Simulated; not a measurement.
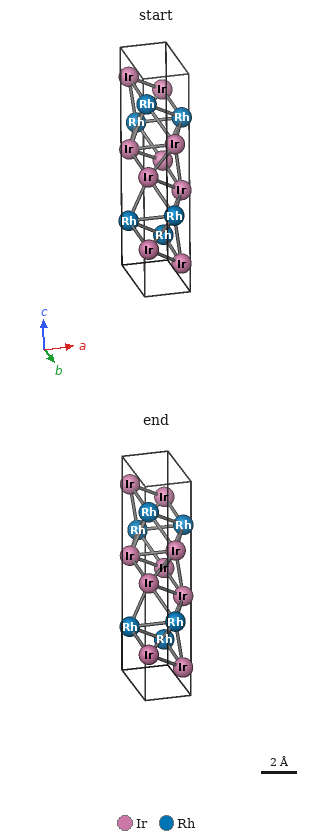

The structure of solid Ir2Rh (a generated structure, set up in P1) (coarse preliminary run) before (top) and after (bottom) a relaxation, at one scale.

The picture is a ball-and-stick view of the cell of the calculation, seen from a free direction.

All numbers below come from an electronic-structure code, DFT PBE, scalar-relativistic, plane waves, PAW.

Input
```yaml
crystal:
  lattice:
    - [2.7408666747, -0.0248641226, -0.0108628042]
    - [-0.0430659236, 4.7878989223, -0.0655140475]
    - [-0.0526833461, -0.1834447146, 13.4971453069]
  atoms:
    - { symbol: Ir, position: [1.0168334812, 0.3321371042, 0.912448196] }
    - { symbol: Ir, position: [0.5008810071, 0.8403053292, 0.9171674665] }
    - { symbol: Ir, position: [1.0112339106, 0.3443649059, 0.5812491047] }
    - { symbol: Ir, position: [0.5084989279, 0.8201066603, 0.5875352006] }
    - { symbol: Ir, position: [0.510531467, 0.1630460569, 0.0826378823] }
    - { symbol: Ir, position: [0.9712951503, 0.6743364633, 0.0827404359] }
    - { symbol: Ir, position: [0.5132038104, 0.1627787157, 0.4146603615] }
    - { symbol: Ir, position: [0.9842468809, 0.6727434551, 0.4192652785] }
    - { symbol: Rh, position: [0.9900836634, 0.3322145314, 0.2521603462] }
    - { symbol: Rh, position: [0.4986297318, 0.8360017024, 0.2492627459] }
    - { symbol: Rh, position: [0.4840508092, 0.1666867472, 0.7507728043] }
    - { symbol: Rh, position: [1.0105111602, 0.6552783285, 0.7501001776] }
basis:
  ecutwfc: 420
kpoints:
  mp_grid: { grid: [8, 6, 2] }
hamiltonian:
  xc: pbe
scf:
  occupations: { method: gaussian, width: 0.2 }
  lower_state_search: "off"
output:
  forces: true
  stress: true
  eigenvalues: true
relax:
  adjacent_minimum: "off"
  f_tol: 0.025
  max_steps: 60
  cell: { stress_tol: 0.25 }
```

Run as
```bash
dft run input.yaml --threads 1 --pin off --max-ram 2560MiB --backend cpu --events-out ev --progress --plain --runs-dir out
```

Describe what moved and what it gained.

Answer. The run was cut off at its time limit before the relaxation converged, so the last structure is only a point on the way. Ir4 moves most relative to the cell: 0.077 Å along [−2 3 −1]. Largest moves by element: Ir 0.077 Å, Rh 0.057 Å. The volume changes by −2.1 %, with a 2.741 → 2.744 Å (+0.1 %), b 4.789 → 4.745 Å (−0.9 %), c 13.498 → 13.306 Å (−1.4 %), α 91.6° → 90.1°, β 90.4° → 89.9°, γ 91.0° → 90.1°. Near-neighbour distances that change, for instance: Ir4–Ir7 2.889 → 2.731 Å, Ir3–Rh11 2.857 → 2.737 Å, Ir3–Ir4 2.881 → 2.761 Å, Ir6–Rh9 2.850 → 2.734 Å. The space group stays P1 (No. 1). Over 1 accepted move (2 points after the start) the energy falls by 0.403 eV per cell of the calculation. Largest force component: 1 eV/Å at the start, 0.23 eV/Å at the end. The pressure goes from −5.83 to −0.55 GPa. The line search rejected the trial step at point 1 of the run, counted from 0.

Run time: the PBE cell relaxation behind this (12 atoms in its input) was stopped at its time limit after 8.7 min of wall time on one thread of AMD EPYC 7R43 (Zen 3), with a peak memory of 1.1 GiB. The host was shared with other jobs. The program was a development build.
